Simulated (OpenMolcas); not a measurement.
# A workflow on AlSiNH6O (SMILES O[SiH2][NH][AlH2]), part 2 of 3

OpenMolcas 26.06.

**5. The energy along one coordinate at SC-NEVPT2(2,2)/ANO-RCC-VDZP (DKH2, RICD fitting, pt2 variant SC-NEVPT2) (run 4)**

Contents of step4.input:

```
* AlH6NOSi NEVPT2
>>> COPY $CurrDir/step2.RasOrb $Project.RasOrb
>>> ForEach K in (1, 2, 3, 4, 5, 6, 7, 8, 9)

&GATEWAY
 Coord=$CurrDir/point$K.xyz
 Basis=ANO-RCC-VDZP
 Group=NoSym
 RICD

&SEWARD

&RASSCF
 FileOrb=$Project.RasOrb
 Spin=1
 Nactel=2 0 0
 Inactive=23
 Ras2=2
 OrbListing=Nothing

&CASPT2
 SC-NEVPT2
 Frozen=12
>>> EndDo
```

Launch:

```console
$ export MOLCAS_MEM=1860
$ pymolcas step4.input > step4.log
```

Output:

```text
--- Start Module: gateway ---

                                              &GATEWAY

                       available to each process: 1.9 GB of memory, 1 thread

++    Symmetry information:
      ---------------------

                    Character Table for C1

                             E
                    a        1  x, y, xy, Rz, z, xz, Ry, yz, Rx, I
--

++    Basis set information:
      ----------------------

      Basis set label: O.ANO-RCC...3S2P1D.

      Electronic valence basis set:
      ------------------
      Associated Effective Charge   8.000000 au
      Associated Actual Charge      8.000000 au
      Nuclear Model: Point charge

      Shell  nPrim  nBasis  Cartesian Spherical Contaminant
         s      14       3        X
         p       9       2        X
         d       4       1                 X

      Basis set label: SI.ANO-RCC...4S3P1D.

      Electronic valence basis set:
      ------------------
      Associated Effective Charge  14.000000 au
      Associated Actual Charge     14.000000 au
      Nuclear Model: Point charge

      Shell  nPrim  nBasis  Cartesian Spherical Contaminant
         s      17       4        X
         p      12       3        X
         d       5       1                 X

      Basis set label: N.ANO-RCC...3S2P1D.

      Electronic valence basis set:
      ------------------
      Associated Effective Charge   7.000000 au
      Associated Actual Charge      7.000000 au
      Nuclear Model: Point charge

      Shell  nPrim  nBasis  Cartesian Spherical Contaminant
         s      14       3        X
         p       9       2        X
         d       4       1                 X

      Basis set label: AL.ANO-RCC...4S3P1D.

      Electronic valence basis set:
      ------------------
      Associated Effective Charge  13.000000 au
      Associated Actual Charge     13.000000 au
      Nuclear Model: Point charge

      Shell  nPrim  nBasis  Cartesian Spherical Contaminant
         s      17       4        X
         p      12       3        X
         d       5       1                 X

      Basis set label: H.ANO-RCC...2S1P.

      Electronic valence basis set:
      ------------------
      Associated Effective Charge   1.000000 au
      Associated Actual Charge      1.000000 au
      Nuclear Model: Point charge

      Shell  nPrim  nBasis  Cartesian Spherical Contaminant
         s       8       2        X
         p       4       1        X
--

++    Molecular structure info:
      -------------------------

                    ************************************************
                    **** Cartesian Coordinates / bohr, angstrom ****
                    ************************************************

     Center  Label                x              y              z                     x              y              z
        1      O1              -3.544743      -1.283447      -2.137962             -1.875797      -0.679171      -1.131361
        2      SI2             -1.199970       0.734213      -1.750758             -0.634997       0.388529      -0.926461
        3      N3               1.199793      -0.694797      -0.123325              0.634903      -0.367671      -0.065261
[... 6 lines of this table left out ...]
       10      H10              4.472987      -1.832224       4.070166              2.367003      -0.969571       2.153839

                    ***************************************
                    *    InterNuclear Distances / bohr    *
                    ***************************************

               1 O1            2 SI2           3 N3            4 AL4           5 H5            6 H6
    1 O1       0.000000
    2 SI2      3.117505        0.000000
    3 N3       5.188052        3.232564        0.000000
    4 AL4      7.834624        5.956791        3.372819        0.000000
[... 5 lines of this table left out ...]
   10 H10     10.155098        8.523626        5.439937        2.991701       11.734208        9.115897

               7 H7            8 H8            9 H9           10 H10
    7 H7       0.000000
    8 H8       5.496012        0.000000
    9 H9       9.027582        7.119033        0.000000
   10 H10     10.269654        5.678942        5.285230        0.000000

                    *******************************************
                    *    InterNuclear Distances / angstrom    *
                    *******************************************

               1 O1            2 SI2           3 N3            4 AL4           5 H5            6 H6
    1 O1       0.000000
    2 SI2      1.649713        0.000000
    3 N3       2.745399        1.710599        0.000000
    4 AL4      4.145904        3.152198        1.784819        0.000000
[... 5 lines of this table left out ...]
   10 H10      5.373846        4.510509        2.878690        1.583140        6.209475        4.823925

               7 H7            8 H8            9 H9           10 H10
    7 H7       0.000000
    8 H8       2.908364        0.000000
    9 H9       4.777190        3.767230        0.000000
   10 H10      5.434467        3.005167        2.796823        0.000000

                    **************************************
                    *    Valence Bond Angles / degree    *
                    **************************************
                          Atom centers                 Phi
                      6 H6       2 SI2      7 H7       109.68
                      9 H9       4 AL4     10 H10      124.32
--

            Nuclear Potential Energy            208.42605146 au

--- Stop Module: gateway /rc=_RC_ALL_IS_WELL_ ---
--- Module gateway spent 1 second ---

[... 128 lines left out ...]
                                         RASSCF iterations: Energy and convergence statistics
[... 22 lines left out ...]
      conf/sym  11     Coeff  Weight
[... 24 lines left out ...]
      Final state energy(ies):
[... 91 lines left out ...]
      Spin density orbitals for root   1 are written to the SPDORB.1 file
[... 93 lines left out ...]
      Reference energy:        -664.9483770806
[... 16 lines left out ...]
      Total energy:            -665.4654681454
[... 309 lines left out ...]
      Convergence after 13 iterations
[... 16 lines left out ...]
      Natural orbitals and occupation numbers for root  1
[... 23 lines left out ...]
::    RASSCF root number  1 Total energy:   -664.96082015
[... 100 lines left out ...]
 ###    WARNING: User changed nr of frozen orbitals.                         ###
[... 84 lines left out ...]
      Total energy:            -665.4802827600
[... 15 lines left out ...]
      Reference weight:           0.84915
[... 316 lines left out ...]
      Note: transformation to natural orbitals
[... 12 lines left out ...]
      *                                                    Final results                                                     *
[... 20 lines left out ...]
      Von Neumann Entropy (Root   1) =  0.10218
[... 145 lines left out ...]
      Imaginary shift                            0.00
[... 40 lines left out ...]
      Reference weight:           0.84743
[... 27 lines left out ...]
::    SC-NEVPT2 Root  1     Total energy:   -665.47517037
[... 304 lines left out ...]
      printout of CI-coefficients larger than  0.05 for root  1
[... 12 lines left out ...]
++    Final optimization conditions:
[... 46 lines left out ...]
      Dipole Moment (debye):
[... 134 lines left out ...]
 Compute H0 matrices for state    1
[... 29 lines left out ...]
  FINAL SC-NEVPT2 RESULT:
[... 236 lines left out ...]
      Nuclear repulsion energy =  205.70271963
[... 90 lines left out ...]
      energy=    -664.888747
[... 15 lines left out ...]
      RASSCF energy for state  1                   -664.88874709
[... 100 lines left out ...]
      Natural orbitals for root   1 are written to the RASORB.1 file
[... 92 lines left out ...]
  FINAL PC-NEVPT2 RESULT:
[... 15 lines left out ...]
      Reference energy:        -664.8887470949
[... 302 lines left out ...]
                                         RASSCF iterations: Energy and convergence statistics
[... 22 lines left out ...]
      conf/sym  11     Coeff  Weight
[... 24 lines left out ...]
      Final state energy(ies):
[... 91 lines left out ...]
      Spin density orbitals for root   1 are written to the SPDORB.1 file
[... 93 lines left out ...]
      Reference energy:        -664.8465359966
[... 16 lines left out ...]
      Total energy:            -665.3568597145
[... 310 lines left out ...]
      Convergence after 17 iterations
[... 16 lines left out ...]
      Natural orbitals and occupation numbers for root  1
[... 23 lines left out ...]
::    RASSCF root number  1 Total energy:   -664.81570355
[... 101 lines left out ...]
 ###    WARNING: User changed nr of frozen orbitals.                         ###
[... 84 lines left out ...]
      Total energy:            -665.3157055554
[... 15 lines left out ...]
      Reference weight:           0.85113
[... 316 lines left out ...]
      Note: transformation to natural orbitals
[... 12 lines left out ...]
      *                                                    Final results                                                     *
[... 20 lines left out ...]
      Von Neumann Entropy (Root   1) =  0.90005
[... 146 lines left out ...]
      Imaginary shift                            0.00
[... 40 lines left out ...]
      Reference weight:           0.85402
[... 27 lines left out ...]
::    SC-NEVPT2 Root  1     Total energy:   -665.29112193
[... 305 lines left out ...]
      printout of CI-coefficients larger than  0.05 for root  1
[... 12 lines left out ...]
++    Final optimization conditions:
[... 46 lines left out ...]
      Dipole Moment (debye):
[... 11 lines left out ...]
      LoProp population analysis for root number:  1
      -----------------------------------------------

++    LoProp analysis:
      ----------------

++    Static properties:
      ------------------

      LoProp Charges per center

                   O1       SI2      N3       AL4      H5       H6       H7       H8       H9       H10
      Nuclear      8.0000  14.0000   7.0000  13.0000   1.0000   1.0000   1.0000   1.0000   1.0000   1.0000
      Electronic  -8.4843 -12.9139  -7.8718 -12.3127  -0.9944  -1.1657  -1.1553  -0.7686  -1.1661  -1.1672

      Total       -0.4843   1.0861  -0.8718   0.6873   0.0056  -0.1657  -0.1553   0.2314  -0.1661  -0.1672
--

      Natural Bond Order analysis for root number:  1

++    Natural Bond Order analysis
      ---------------------------
      Based on LoProp computed density
      -------------------------------------------------------------------------------------
      Atom A       Atom B       Bond Order | Atom A       Atom B       Bond Order
        SI2          H6             0.776  |   AL4          H9             0.797
        AL4          H10            0.794  |
      -------------------------------------------------------------------------------------
      NBO located      4.733 electrons involved in    3 bonds.
      NBO located      0.999 non-bonded electrons on atom O1
      NBO located      0.955 non-bonded electrons on atom SI2
      NBO located      1.000 non-bonded electrons on atom SI2
      NBO located      1.000 non-bonded electrons on atom SI2
      NBO located      0.998 non-bonded electrons on atom SI2
      NBO located      0.998 non-bonded electrons on atom SI2
      NBO located      0.997 non-bonded electrons on atom N3
      NBO located      0.949 non-bonded electrons on atom AL4
      NBO located      0.985 non-bonded electrons on atom AL4
      NBO located      0.998 non-bonded electrons on atom AL4
      NBO located      1.000 non-bonded electrons on atom AL4
      NBO located      0.999 non-bonded electrons on atom AL4
      The remaining   10.406 electrons are to be considered as diffuse
--

--

      Average orbitals are written to the RASORB file
      Natural orbitals for root   1 are written to the RASORB.1 file
      Spin density orbitals for root   1 are written to the SPDORB.1 file

--- Stop Module: rasscf /rc=_RC_ALL_IS_WELL_ ---
--- Module rasscf spent 6 seconds ---

--- Start Module: caspt2 ---

                                              &CASPT2

                       available to each process: 1.9 GB of memory, 1 thread

 ###############################################################################
 ###    WARNING: User changed nr of frozen orbitals.                         ###
 ###############################################################################

++    Wave function specifications:
      -----------------------------

      Number of closed shell electrons          22
      Number of electrons in active shells       2
      Max number of holes in RAS1 space          0
      Max number of electrons in RAS3 space      0
      Number of inactive orbitals               11
      Number of active orbitals                  2
      Number of secondary orbitals              69
      Spin quantum number                      0.0
      State symmetry                             1
      Number of CSFs                             3
      Number of CASSCF root(s) available         1
      NEVPT2 state passed to geometry opt.       1
      A file JOBMIX will be created
      This is a CASSCF or RASSCF reference function
--

++    Orbital specifications:
      -----------------------

      Symmetry species                           1
                                                 a
      Frozen orbitals                           12
      Inactive orbitals                         11
      Active orbitals                            2
      Secondary orbitals                        69
      Deleted orbitals                           0
      Number of basis functions                 94
--

++    NEVPT2 specifications:
      ----------------------

      Type of calculation                        SS-NEVPT2
      Internal contraction for energies          partially and strongly contracted
                                                 (PC-NEVPT2 and SC-NEVPT2)
      Denominator threshold for SC-NEVPT2        1.00E-09
      Fock operator                              state-specific
      0th-order Hamiltonian                      DYALL
      IPEA shift                                 0.00
      Real shift                                 0.00
      Imaginary shift                            0.00
      The input orbitals will be transformed to quasi-canonical
--

--------------------------------------------------------------------------------
 Estimated memory requirements:
  POLY3 :                   250070
  RHS:                      595676
  SIGMA :                   568780
  PRPCTL:                        0
 Available workspace:    232484812

++ NEVPT2 computation for group   1

********************************************************************************
 Multi-State initialization phase begins for group   1
--------------------------------------------------------------------------------
********************************************************************************
 Compute H0 matrices for state    1
--------------------------------------------------------------------------------
--------------------------------------------------------------------------------
 H0 matrices have been computed.

********************************************************************************
  NEVPT2 EQUATION SOLUTION
--------------------------------------------------------------------------------

  Total nr of NEVPT2 parameters:
   Before reduction:      426416
   After  reduction:      415537

 Variance of |WF0>:       1.6914139583
-----------------------------------------------------------------------------------------------------------------------------

  FINAL PC-NEVPT2 RESULT:

      Reference energy:        -664.7938568124
      E2 (Non-variational):      -0.4888910872
      E2 (Variational):          -0.4888910872
      Total energy:            -665.2827478996
      Residual norm:              0.0000000000
      Reference weight:           0.85510

      Contributions to the PC-NEVPT2 correlation energy
      Active & Virtual Only:         -0.0000886169
      One Inactive Excited:          -0.0499807910
      Two Inactive Excited:          -0.4388216793

  FINAL SC-NEVPT2 RESULT:

      Reference energy:        -664.7938568124
      E2 (Non-variational):      -0.4888432959
      E2 (Variational):          -0.4888432959
      Total energy:            -665.2827001082
      Residual norm:              0.0000000000
      Reference weight:           0.85517

      Contributions to the SC-NEVPT2 correlation energy
      Active & Virtual only:         -0.0000886600
      One Inactive Excited:          -0.0499336357
      Two Inactive Excited:          -0.4388210001

   (Skip denominator check etc. with SC-NEVPT2 wavefunction)

   (Skipping property calculation,
    use PROP keyword to activate)
--

  Total SC-NEVPT2 energies:
::    SC-NEVPT2 Root  1     Total energy:   -665.28270011

  A NEW JOBIPH FILE NAMED 'JOBMIX' IS PREPARED.
********************************************************************************
--- Stop Module: caspt2 /rc=_RC_ALL_IS_WELL_ ---
--- Module caspt2 spent 1 second ---

>>> END FOREACH

.##################.
.# Happy landing! #.
.##################.

    Timing: Wall=108.28 User=98.25 System=8.98
```

Run time: 1.8 min. Hardware: 1 thread of AMD EPYC 7R43 (Zen 3), shared host.

The scan, from its lowest point:

```tsv
H5–O1 (Å)	energy (kJ/mol)
0.862	38.6
0.958	0.0
1.054	13.2
1.198	78.4
1.389	191.6
1.629	323.8
1.916	432.3
2.299	496.4
2.874	518.5
```

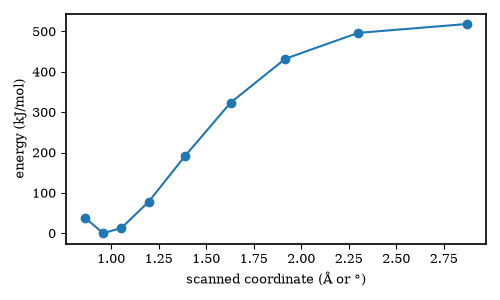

Energy along the scan.

(Continued in part 3 of 3.)
